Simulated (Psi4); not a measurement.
CH5FOSi: property calculation (part 1 of 2)

The run: property calculation of CH5FOSi. Method and program: M06-L/def2-QZVPPD, RKS (Psi4 1.11).

The geometry comes from this level: PBE0-D4/def2-TZVP.

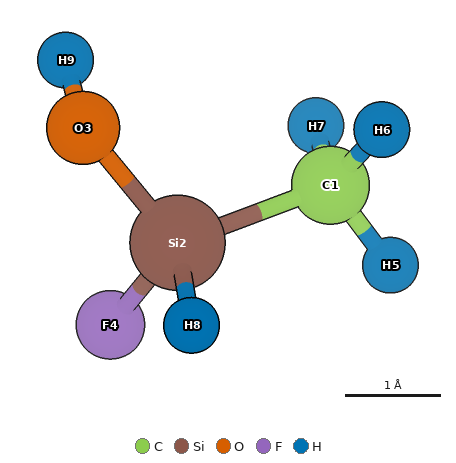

Figure 1. The structure as given in the input (ball-and-stick view, seen at a tilt; atoms are numbered from 1 in the order of the input).

The input (calc.inp):
```
memory 1.6 GB

molecule {
  C     -2.00159791     0.72319819     0.38191365
  Si     1.13137903    -0.11224973    -0.92917834
  O      3.21215647    -0.80502333     1.24495157
  F      0.72962326    -2.49292670    -2.75370891
  H     -3.32459517     1.17956705    -1.13667026
  H     -1.85590003     2.36537019     1.62535344
  H     -2.80435357    -0.84092813     1.46775028
  H      2.29412752     1.92374119    -2.44265999
  H      2.78659014    -2.02786510     2.50993424
  units au
  symmetry c1
}

set puream true
set scf_type df
set dft_radial_points 99
set dft_spherical_points 590

E, wfn = energy('m06-l/def2-QZVPPD', return_wfn=True)
oeprop(wfn, 'DIPOLE', 'QUADRUPOLE', 'MULLIKEN_CHARGES', 'LOWDIN_CHARGES')
```

Hardware: 1 thread of AMD EPYC (Zen 3), 24 GiB of memory available, shared host.

Launched with:
```bash
psi4 -n 1 calc.inp calc.out
```

Log:
```
Psi4 1.11 release

   => Loading Basis Set <=

    Name: DEF2-QZVPPD
    Role: ORBITAL
    Keyword: BASIS

         ---------------------------------------------------------
                                   SCF
                              RKS Reference
                        1 Threads,   1525 MiB Core
         ---------------------------------------------------------

  ==> Geometry <==

    Molecular point group: c1
    Full point group: C1

    Geometry (in Bohr), charge = 0, multiplicity = 1:

       Center              X                  Y                   Z               Mass
    ------------   -----------------  -----------------  -----------------  -----------------
         C           -2.875824551762     1.374118214190     1.029040672782    12.000000000000
         SI           0.257152388238     0.538670294190    -0.282051317218    27.976926534650
         O            2.337929828238    -0.154103305810     1.892078592782    15.994914619570
         F           -0.144603381762    -1.842006675810    -2.106581887218    18.998403162730
         H           -4.198821811762     1.830487074190    -0.489543237218     1.007825032230
         H           -2.730126671762     3.016290214190     2.272480462782     1.007825032230
         H           -3.678580211762    -0.190008105810     2.114877302782     1.007825032230
         H            1.419900878238     2.574661214190    -1.795532967218     1.007825032230
         H            1.912363498238    -1.376945075810     3.157061262782     1.007825032230

  Running in c1 symmetry.

  Rotational constants: A =      0.22121  B =      0.20108  C =      0.12319 [cm^-1]
  Rotational constants: A =   6631.73877  B =   6028.23381  C =   3693.13417 [MHz]
  Nuclear repulsion =  183.330196270311603

  Charge       = 0
  Multiplicity = 1
  Electrons    = 42
  Nalpha       = 21
  Nbeta        = 21

  ==> Algorithm <==

  SCF Algorithm Type is DF.
  DIIS enabled.
  MOM disabled.
  Fractional occupation disabled.
  Guess Type is SAD.
  Energy threshold   = 1.00e-06
  Density threshold  = 1.00e-06
  Integral threshold = 1.00e-12

  ==> Primary Basis <==

  Basis Set: DEF2-QZVPPD
    Blend: DEF2-QZVPPD
    Number of shells: 138
    Number of basis functions: 436
    Number of Cartesian functions: 526
    Spherical Harmonics?: true
    Max angular momentum: 4

  ==> DFT Potential <==

   => LibXC <=

    Version 7.1.2

   => Composite Functional: M06-L <=

    M06-L Meta-GGA XC Functional

    Deriv               =              1
    GGA                 =           TRUE
    Meta                =           TRUE

    Exchange Hybrid     =          FALSE
    MP2 Hybrid          =          FALSE

   => Exchange Functionals <=

    1.0000   XC_MGGA_X_M06_L

   => Correlation Functionals <=

    1.0000   XC_MGGA_C_M06_L

   => LibXC Density Thresholds  <==

    XC_MGGA_C_M06_L:  1.00E-12
    XC_MGGA_X_M06_L:  1.00E-15

   => Molecular Quadrature <=

    Radial Scheme          =       TREUTLER
    Pruning Scheme         =           NONE
    Nuclear Scheme         =       TREUTLER

    Blocking Scheme        =         OCTREE
    BS radius alpha        =              1
    Pruning alpha          =              1
    Radial Points          =             99
    Spherical Points       =            590
    Total Points           =         501993
    Total Blocks           =           3549
    Max Points             =            256
    Max Functions          =            420
    Weights Tolerance      =       1.00E-15

   => Loading Basis Set <=

    Name: (DEF2-QZVPPD AUX)
    Role: JKFIT
    Keyword: DF_BASIS_SCF

  ==> Integral Setup <==

  DFHelper Memory: AOs need 0.641 GiB; user supplied 0.641 GiB.
  SCF_SUBTYPE=INCORE selected. In-core MEM_DF algorithm will be used.
  Using in-core AOs.

  ==> MemDFJK: Density-Fitted J/K Matrices <==

    J tasked:                   Yes
    K tasked:                    No
    wK tasked:                   No
    Memory [MiB]:               656
    Algorithm:                 Core
    Schwarz Cutoff:           1E-12
    Mask sparsity (%):       5.2931
    Fitting Condition:        1E-10

   => Auxiliary Basis Set <=

  Basis Set: (DEF2-QZVPPD AUX)
    Blend: DEF2-UNIVERSAL-JKFIT
    Number of shells: 143
    Number of basis functions: 447
    Number of Cartesian functions: 530
    Spherical Harmonics?: true
    Max angular momentum: 4

  Cached 4.4% of DFT collocation blocks in 0.452 [GiB].

  Minimum eigenvalue in the overlap matrix is 9.8496320720E-07.
  Reciprocal condition number of the overlap matrix is 7.4499345997E-08.
    Using symmetric orthogonalization.

  ==> Pre-Iterations <==

  SCF Guess: Superposition of Atomic Densities via on-the-fly atomic UHF (no occupation information).

   -------------------------
    Irrep   Nso     Nmo
   -------------------------
     A        436     436
   -------------------------
    Total     436     436
   -------------------------

  ==> Iterations <==

                           Total Energy        Delta E     RMS |[F,P]|

   @DF-RKS iter SAD:  -505.13446484801119   -5.05134e+02   0.00000e+00
   @DF-RKS iter   1:  -505.40195486028659   -2.67490e-01   2.58873e-03 ADIIS/DIIS
   @DF-RKS iter   2:  -504.72796577327915    6.73989e-01   3.74741e-03 ADIIS/DIIS
   @DF-RKS iter   3:  -505.86501215531985   -1.13705e+00   6.97720e-04 ADIIS/DIIS
   @DF-RKS iter   4:  -505.89291545164190   -2.79033e-02   2.50058e-04 ADIIS/DIIS
   @DF-RKS iter   5:  -505.89729540334349   -4.37995e-03   8.32384e-05 DIIS
   @DF-RKS iter   6:  -505.89765401370198   -3.58610e-04   3.88718e-05 DIIS
   @DF-RKS iter   7:  -505.89771842755943   -6.44139e-05   2.01825e-05 DIIS
   @DF-RKS iter   8:  -505.89774160910150   -2.31815e-05   2.92266e-06 DIIS
   @DF-RKS iter   9:  -505.89774205964466   -4.50543e-07   1.38008e-06 DIIS
   @DF-RKS iter  10:  -505.89774213485981   -7.52152e-08   2.84850e-07 DIIS
  Energy and wave function converged.

  ==> Post-Iterations <==

   Electrons on quadrature grid:
      Ntotal   =   42.0000005514 ; deviation = 5.514e-07

    Orbital Energies [Eh]
    ---------------------

    Doubly Occupied:

       1A    -65.851224     2A    -24.477103     3A    -18.975541
       4A    -10.041580     5A     -5.265556     6A     -3.576236
       7A     -3.574149     8A     -3.572332     9A     -1.155599
      10A     -0.989689    11A     -0.677180    12A     -0.530212
      13A     -0.459371    14A     -0.406394    15A     -0.392605
      16A     -0.386410    17A     -0.375683    18A     -0.361124
      19A     -0.331901    20A     -0.307077    21A     -0.283468

    Virtual:

      22A     -0.011675    23A      0.010626    24A      0.022517
      25A      0.028574    26A      0.049844    27A      0.055138
      28A      0.060298    29A      0.062726    30A      0.067868
      31A      0.073293    32A      0.083802    33A      0.101224
      34A      0.108352    35A      0.112065    36A      0.120678
      37A      0.129631    38A      0.136045    39A      0.147160
      40A      0.153997    41A      0.162044    42A      0.167579
      43A      0.177022    44A      0.181072    45A      0.196036
      46A      0.212457    47A      0.219224    48A      0.230053
      49A      0.237377    50A      0.239643    51A      0.244402
      52A      0.253121    53A      0.264803    54A      0.271494
      55A      0.280095    56A      0.284781    57A      0.288608
      58A      0.296050    59A      0.298434    60A      0.304650
      61A      0.316648    62A      0.327586    63A      0.348171
      64A      0.356838    65A      0.359161    66A      0.366998
      67A      0.369405    68A      0.381242    69A      0.386398
      70A      0.394228    71A      0.397158    72A      0.411495
      73A      0.416783    74A      0.429611    75A      0.442243
      76A      0.449937    77A      0.478107    78A      0.487294
      79A      0.505821    80A      0.511217    81A      0.516180
      82A      0.522940    83A      0.534407    84A      0.545674
      85A      0.556202    86A      0.575137    87A      0.586164
      88A      0.604078    89A      0.610330    90A      0.620938
      91A      0.631067    92A      0.655454    93A      0.662762
      94A      0.691888    95A      0.701921    96A      0.714471
      97A      0.722377    98A      0.733369    99A      0.747505
     100A      0.757555   101A      0.764148   102A      0.774179
     103A      0.798647   104A      0.820425   105A      0.822367
     106A      0.828251   107A      0.846183   108A      0.858545
     109A      0.878797   110A      0.883326   111A      0.899114
     112A      0.911422   113A      0.936822   114A      0.942894
     115A      0.963003   116A      0.971205   117A      1.013852
     118A      1.022251   119A      1.032341   120A      1.045519
     121A      1.057101   122A      1.069191   123A      1.078643
     124A      1.101665   125A      1.122007   126A      1.136920
     127A      1.159953   128A      1.177942   129A      1.215588
     130A      1.225755   131A      1.232184   132A      1.235427
     133A      1.256992   134A      1.303262   135A      1.331084
     136A      1.365920   137A      1.391658   138A      1.423744
     139A      1.437184   140A      1.454425   141A      1.467718
     142A      1.474538   143A      1.512305   144A      1.544622
     145A      1.554519   146A      1.588175   147A      1.611144
     148A      1.679907   149A      1.701564   150A      1.719716
     151A      1.770501   152A      1.801936   153A      1.839524
     154A      1.861447   155A      1.886579   156A      1.923249
     157A      1.937491   158A      1.961614   159A      1.977634
     160A      1.984493   161A      2.000349   162A      2.011919
     163A      2.024457   164A      2.037957   165A      2.075033
     166A      2.093663   167A      2.106453   168A      2.130126
     169A      2.145725   170A      2.178546   171A      2.199114
     172A      2.219107   173A      2.230745   174A      2.241782
     175A      2.249261   176A      2.259910   177A      2.281427
     178A      2.294148   179A      2.316754   180A      2.353824
     181A      2.358348   182A      2.383021   183A      2.400972
     184A      2.429108   185A      2.462713   186A      2.483241
     187A      2.494877   188A      2.523197   189A      2.541779
     190A      2.563889   191A      2.600741   192A      2.629096
     193A      2.652509   194A      2.661843   195A      2.688451
     196A      2.710746   197A      2.718111   198A      2.734926
     199A      2.786902   200A      2.805360   201A      2.817436
     202A      2.848736   203A      2.884094   204A      2.924962
     205A      2.938229   206A      2.975321   207A      2.989744
     208A      3.009628   209A      3.016054   210A      3.025236
     211A      3.059746   212A      3.067039   213A      3.105721
     214A      3.130698   215A      3.154201   216A      3.181779
     217A      3.231343   218A      3.255137   219A      3.300105
     220A      3.337823   221A      3.369658   222A      3.381583
     223A      3.431200   224A      3.458868   225A      3.499979
     226A      3.510822   227A      3.553513   228A      3.599499
```

Run time: the Psi4 run behind this (9 atoms in its input) needed 5.7 min of wall time on one thread of AMD EPYC 7B13 (Zen 3). The machine was shared with other jobs, which can slow a run.
